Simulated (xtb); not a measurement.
Geometry relaxation, with input and output: C₆H₁₄Cl₂Ge (part 1 of 5)

C₆H₁₄Cl₂Ge, SMILES C[CH](C)[Ge]([Cl])([Cl])[CH](C)C, computed with GFN2-xTB (xtb 6.7.1).

The geometry comes from this level: PBE0-D4/def2-TZVP.

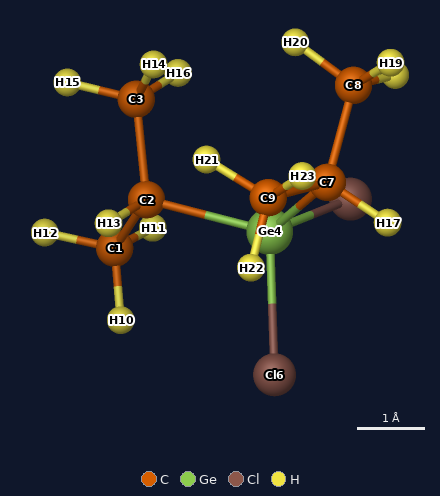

The structure as given in the input (ball-and-stick view, seen at a tilt; atoms are numbered from 1 in the order of the input). Sticks mark near contacts.

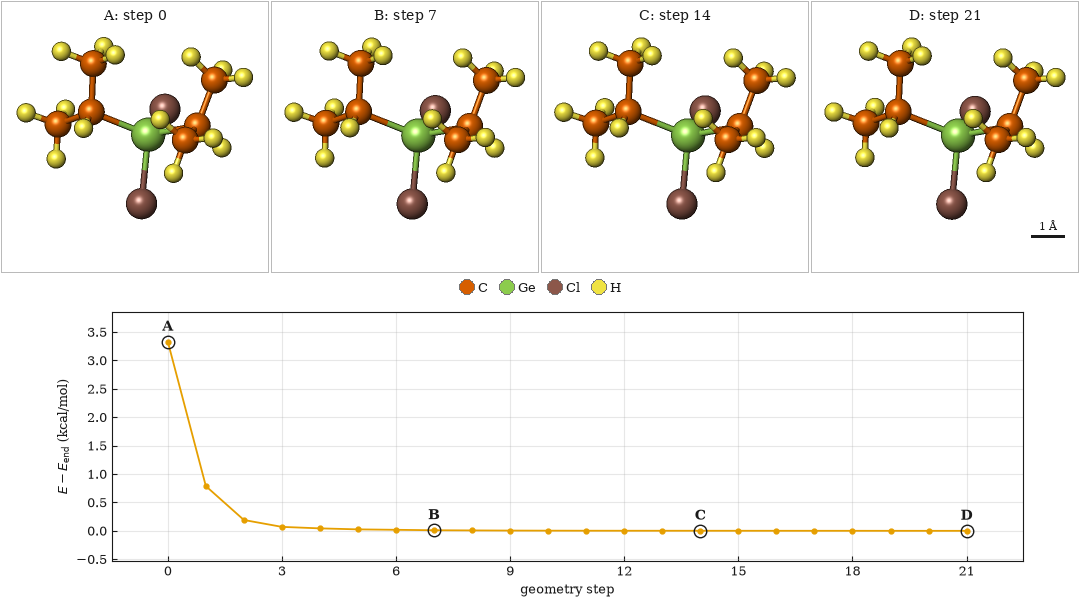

Frames of the relaxation (ball-and-stick view, seen at a tilt) above the curves, on which the letters mark them (steps are counted from 0).

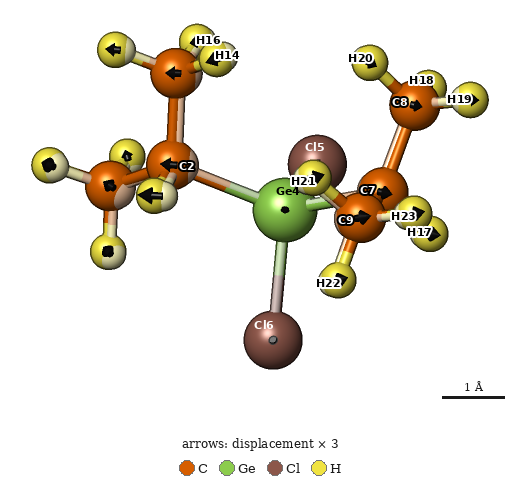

Start (faint) and end (solid) with the displacements as black arrows, magnified 3 times (ball-and-stick view, seen at a tilt). The two geometries are laid on each other by the best rigid fit. The largest move after the best rigid fit is that of H13, 0.14 Å. By element the largest moves are H 0.14 Å, C 0.10 Å, Cl 0.07 Å, Ge 0.04 Å. Among the contacts that change: C2–Ge4 1.961 → 2.062 Å, Ge4–Cl5 2.167 → 2.152 Å, C2–H13 1.097 → 1.093 Å. After 21 geometry steps the energy has fallen by 3.33 kcal/mol. (Atoms are counted from 1 in the order of the input.)

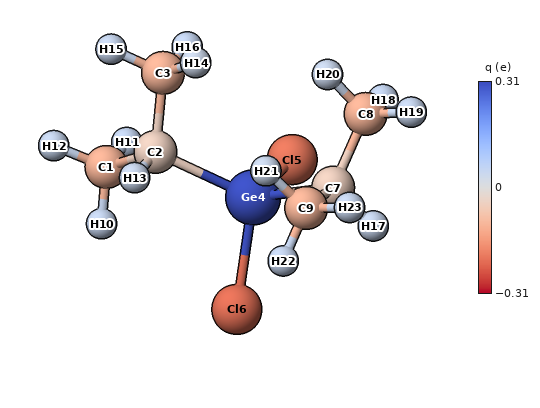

Mulliken charges, as the colour of each atom (ball-and-stick view, seen at a tilt; atoms are numbered from 1 in the order of the input). By element: C −0.11 to −0.05, Ge +0.30, Cl −0.21 to −0.20 and H +0.04 to +0.05 e.

The input and output of the run follow.

## Input (coord)
```
$coord
      2.938335151181     -1.509513228351     -4.441045365483  c
      2.168460728008     -1.019696216848     -1.715115430710  c
      1.779744064173     -3.462923123377     -0.243207752239  c
     -0.861148194992      1.108324372093     -1.557323299304  ge
     -3.827262320205     -0.793684972343     -3.642258132604  cl
     -0.028345891869      4.554239960348     -3.609943815873  cl
     -2.224963539134      2.159201069997      1.725319951783  c
     -3.599550322187      0.031558426281      3.086111734126  c
     -0.122832198101      3.313823732144      3.318170102230  c
      3.254864277055      0.243963642689     -5.480772679252  h
      1.486269597018     -2.587601982450     -5.439009731898  h
      4.688032569972     -2.611223559008     -4.496603313547  h
      3.631675666306      0.118674800626     -0.788771684419  h
      1.387436920700     -3.127307763643      1.755555569777  h
      3.480119631111     -4.635498183707     -0.353189812693  h
      0.216373641270     -4.566334207546     -1.022908751260  h
     -3.586889157152      3.636022036392      1.228321981007  h
     -5.089221426230     -0.794818808018      1.923174277032  h
     -4.470336120415      0.748898463189      4.819746480858  h
     -2.309056351680     -1.485324733956      3.635455118555  h
      1.303722053379      1.905032906235      3.825183621467  h
      0.828266960423      4.864155044787      2.341181695799  h
     -0.892517648661      4.064422948845      5.084875056143  h
$end
```

Launch command:
```bash
xtb coord -c 0 -o vtight > xtb.out 2> xtb.err
```

## Log
```
* xtb version 6.7.1
   ID    Z sym.   atoms
    1    6 c      1-3, 7-9
    2   32 ge     4
    3   17 cl     5, 6
    4    1 h      10-23

           -------------------------------------------------
          |                Calculation Setup                |
           -------------------------------------------------

          program call               : xtb coord -c 0 -o vtight
          coordinate file            : coord
          omp threads                :                     1

           -------------------------------------------------
          |                 G F N 2 - x T B                 |
           -------------------------------------------------

      * Hamiltonian:
        H0-scaling (s, p, d)           1.850000    2.230000    2.230000
        zeta-weighting                 0.500000
      * Dispersion:
        s8                             2.700000
        a1                             0.520000
        a2                             5.000000
        s9                             5.000000
      * Repulsion:
        kExp                           1.500000    1.000000
        rExp                           1.000000
      * Coulomb:
        alpha                          2.000000
        third order                    shell-resolved
        anisotropic                    true
        a3                             3.000000
        a5                             4.000000
        cn-shift                       1.200000
        cn-exp                         4.000000
        max-rad                        5.000000

          ...................................................
          :                      SETUP                      :
          :.................................................:
          :  # basis functions                  68          :
          :  # atomic orbitals                  65          :
          :  # shells                           35          :
          :  # electrons                        56          :
          :  max. iterations                   250          :
          :  Hamiltonian                  GFN2-xTB          :
          :  restarted?                      false          :
          :  GBSA solvation                  false          :
          :  PC potential                    false          :
          :  electronic temp.          300.0000000     K    :
          :  accuracy                    1.0000000          :
          :  -> integral cutoff          0.2500000E+02      :
          :  -> integral neglect         0.1000000E-07      :
          :  -> SCF convergence          0.1000000E-05 Eh   :
          :  -> wf. convergence          0.1000000E-03 e    :
          :  Broyden damping             0.4000000          :
          :  net charge                          0          :
          :  unpaired electrons                  0          :
          ...................................................

 iter      E             dE          RMSdq      gap      omega  full diag
   1    -31.1625308 -0.311625E+02  0.345E+00    5.57       0.0  T
   2    -31.0241480  0.138383E+00  0.456E+00    6.62       1.0  T
   3    -31.4052091 -0.381061E+00  0.264E+00    6.04       1.0  T
   4    -31.2956480  0.109561E+00  0.197E+00    6.16       1.0  T
   5    -31.4157057 -0.120058E+00  0.184E-01    5.85       1.0  T
   6    -31.4158151 -0.109341E-03  0.119E-01    5.85       1.0  T
   7    -31.4158326 -0.175113E-04  0.506E-02    5.85       1.0  T
   8    -31.4158424 -0.978487E-05  0.332E-02    5.84       1.0  T
   9    -31.4158461 -0.371966E-05  0.142E-02    5.84       1.5  T
  10    -31.4158479 -0.175600E-05  0.864E-03    5.83       2.4  T
  11    -31.4158482 -0.335770E-06  0.261E-03    5.83       8.0  T
  12    -31.4158482 -0.427263E-07  0.145E-03    5.83      14.4  T
  13    -31.4158482 -0.119947E-07  0.834E-04    5.83      25.0  T
  14    -31.4158482 -0.115808E-09  0.470E-04    5.83      44.4  T

   *** convergence criteria satisfied after 14 iterations ***

         #    Occupation            Energy/Eh            Energy/eV
      -------------------------------------------------------------
         1        2.0000           -1.0449686             -28.4350
       ...           ...                  ...                  ...
        22        2.0000           -0.4491250             -12.2213
        23        2.0000           -0.4408996             -11.9975
        24        2.0000           -0.4363048             -11.8725
        25        2.0000           -0.4275571             -11.6344
        26        2.0000           -0.4209682             -11.4551
        27        2.0000           -0.4200107             -11.4291
        28        2.0000           -0.3961331             -10.7793 (HOMO)
        29                         -0.1818260              -4.9477 (LUMO)
        30                         -0.1119821              -3.0472
        31                         -0.0945862              -2.5738
        32                         -0.0399930              -1.0883
        33                          0.0269326               0.7329
       ...                                ...                  ...
        65                          1.4227559              38.7152
      -------------------------------------------------------------
                  HL-Gap            0.2143071 Eh            5.8316 eV
             Fermi-level           -0.2889796 Eh           -7.8635 eV

 SCC (total)                   0 d,  0 h,  0 min,  0.066 sec
 SCC setup                      ...        0 min,  0.000 sec (  0.441%)
 Dispersion                     ...        0 min,  0.000 sec (  0.518%)
 classical contributions        ...        0 min,  0.000 sec (  0.148%)
 integral evaluation            ...        0 min,  0.009 sec ( 13.369%)
 iterations                     ...        0 min,  0.034 sec ( 52.289%)
 molecular gradient             ...        0 min,  0.021 sec ( 32.506%)
 printout                       ...        0 min,  0.000 sec (  0.593%)

         :::::::::::::::::::::::::::::::::::::::::::::::::::::
         ::                     SUMMARY                     ::
         :::::::::::::::::::::::::::::::::::::::::::::::::::::
         :: total energy             -31.111230576844 Eh    ::
         :: gradient norm              0.038853656227 Eh/a0 ::
         :: HOMO-LUMO gap              5.831594213612 eV    ::
         ::.................................................::
         :: SCC energy               -31.415593734584 Eh    ::
         :: -> isotropic ES            0.003919158290 Eh    ::
         :: -> anisotropic ES          0.004306424384 Eh    ::
         :: -> anisotropic XC          0.012709203668 Eh    ::
         :: -> dispersion             -0.020958919897 Eh    ::
         :: repulsion energy           0.304363157740 Eh    ::
         :: add. restraining           0.000000000000 Eh    ::
         :: total charge              -0.000000000000 e     ::
         :::::::::::::::::::::::::::::::::::::::::::::::::::::

      -----------------------------------------------------------
     |                   =====================                   |
     |                        A N C O P T                        |
     |                   =====================                   |
     |               Approximate Normal Coordinate               |
     |                Rational Function Optimizer                |
      -----------------------------------------------------------
      -----------------------------------------------------------
     |                   =====================                   |
     |                        A N C O P T                        |
     |                   =====================                   |
     |               Approximate Normal Coordinate               |
     |                Rational Function Optimizer                |
      -----------------------------------------------------------

          ...................................................
          :                      SETUP                      :
          :.................................................:
          :   optimization level         verytight          :
          :   max. optcycles                   460          :
          :   ANC micro-cycles                  20          :
          :   degrees of freedom                63          :
          :.................................................:
          :   RF solver                   davidson          :
          :   write xtbopt.log                true          :
          :   linear?                        false          :
          :   energy convergence         0.1000000E-06 Eh   :
          :   grad. convergence          0.2000000E-03 Eh/α :
          :   maxmium RF displ.          1.0000000          :
          :   Hlow (freq-cutoff)         0.1000000E-01      :
          :   Hmax (freq-cutoff)         5.0000000          :
          :   S6 in model hess.         20.0000000          :
          ...................................................

generating ANC from exact Hessian ...
Using Lindh-Hessian (1995)
 Shifting diagonal of input Hessian by    9.5129791596740877E-003
 Lowest  eigenvalues of input Hessian
    0.000000    0.000000    0.000000    0.000000    0.000000    0.000000
    0.010000    0.010130    0.010923    0.011579    0.011851    0.012536
    0.013282    0.013722    0.015161    0.016357    0.017317    0.017409
 Highest eigenvalues
    1.107529    1.109364    1.177059    1.179771    1.252028    1.253405

........................................................................
.............................. CYCLE    1 ..............................
........................................................................

 iter      E             dE          RMSdq      gap      omega  full diag
   1    -31.4158483 -0.314158E+02  0.180E-04    5.83       0.0  T
   2    -31.4158483  0.336335E-10  0.145E-04    5.83     144.0  T
   3    -31.4158483  0.166551E-10  0.150E-04    5.83     138.8  T
     SCC iter.                  ...        0 min,  0.009 sec
     gradient                   ...        0 min,  0.021 sec
 * total energy  :   -31.1112306 Eh     change       -0.4709715E-08 Eh
   gradient norm :     0.0388584 Eh/α   predicted     0.0000000E+00 (-100.00%)
   displ. norm   :     0.2912536 α      lambda       -0.6627225E-02
   maximum displ.:     0.1593954 α      in ANC's #18, #26, #10, ...

........................................................................
.............................. CYCLE    2 ..............................
........................................................................

 iter      E             dE          RMSdq      gap      omega  full diag
   1    -31.4202955 -0.314203E+02  0.367E-01    5.58       0.0  T
   2    -31.4201262  0.169333E-03  0.280E-01    5.58       1.0  T
   3    -31.4188066  0.131953E-02  0.234E-01    5.55       1.0  T
   4    -31.4206000 -0.179331E-02  0.463E-02    5.57       1.0  T
   5    -31.4206658 -0.658741E-04  0.228E-02    5.56       1.0  T
   6    -31.4206676 -0.181199E-05  0.107E-02    5.56       1.9  T
   7    -31.4206680 -0.365421E-06  0.684E-03    5.56       3.0  T
   8    -31.4206682 -0.246641E-06  0.443E-03    5.56       4.7  T
   9    -31.4206684 -0.117622E-06  0.277E-03    5.56       7.5  T
  10    -31.4206684 -0.482968E-07  0.884E-04    5.56      23.6  T
  11    -31.4206684 -0.646682E-08  0.585E-04    5.56      35.6  T
     SCC iter.                  ...        0 min,  0.028 sec
     gradient                   ...        0 min,  0.021 sec
 * total energy  :   -31.1152814 Eh     change       -0.4050825E-02 Eh
   gradient norm :     0.0175626 Eh/α   predicted    -0.3594735E-02 ( -11.26%)
   displ. norm   :     0.2545663 α      lambda       -0.1734115E-02
   maximum displ.:     0.1267291 α      in ANC's #5, #4, #16, ...

........................................................................
.............................. CYCLE    3 ..............................
........................................................................

 iter      E             dE          RMSdq      gap      omega  full diag
   1    -31.4231114 -0.314231E+02  0.447E-01    5.36       0.0  T
   2    -31.4229507  0.160629E-03  0.248E-01    5.37       1.0  T
   3    -31.4205520  0.239877E-02  0.266E-01    5.35       1.0  T
   4    -31.4232687 -0.271677E-02  0.215E-02    5.37       1.0  T
   5    -31.4232783 -0.959337E-05  0.119E-02    5.37       1.8  T
   6    -31.4232791 -0.773961E-06  0.710E-03    5.37       2.9  T
   7    -31.4232793 -0.159269E-06  0.476E-03    5.37       4.4  T
   8    -31.4232794 -0.155770E-06  0.149E-03    5.37      14.0  T
   9    -31.4232794 -0.103441E-07  0.106E-03    5.37      19.7  T
  10    -31.4232794 -0.551669E-08  0.596E-04    5.37      35.0  T
  11    -31.4232794 -0.260662E-08  0.340E-04    5.37      61.2  T
     SCC iter.                  ...        0 min,  0.029 sec
     gradient                   ...        0 min,  0.022 sec
 * total energy  :   -31.1162315 Eh     change       -0.9500692E-03 Eh
   gradient norm :     0.0079119 Eh/α   predicted    -0.9233026E-03 (  -2.82%)
   displ. norm   :     0.1077506 α      lambda       -0.3874445E-03
   maximum displ.:     0.0591055 α      in ANC's #3, #22, #9, ...
```

Timing: the xtb run behind this (23 atoms in its input) took 1.3 s (wall time) on one thread of Intel Xeon at 2.5 GHz (Skylake/Cascade Lake). The host was shared with other jobs.
